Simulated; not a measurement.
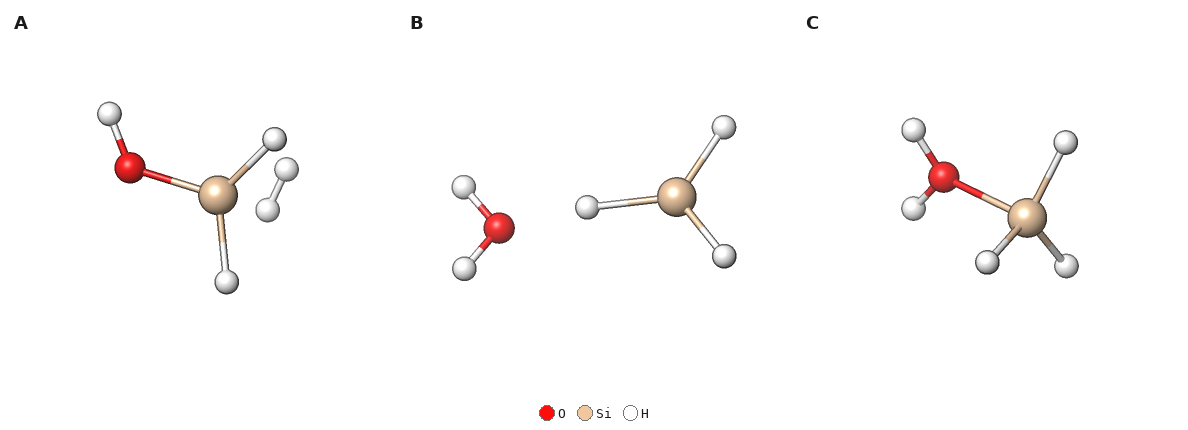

3 stationary structures of one formula. The species has charge +1 and is a spin singlet. Geometries: PBE-D4/def2-SVP. Electronic energies: PBE-D4/def2-SVP, without zero-point energy. No frequency run is at hand to confirm each as a minimum. Each is one conformer, not always the lowest.

Question: Rank them by energy, lowest first.

Answer: C is lowest (Cs); A lies 20.6 kcal/mol above it, B lies 48.2 kcal/mol above it.

Run times: 3 timed runs behind this (inputs of 7 atoms) took 13 to 19 s of wall time each, on 2 threads of Arm Neoverse V2. The hosts were shared, so the times are rough. The program was a development build.
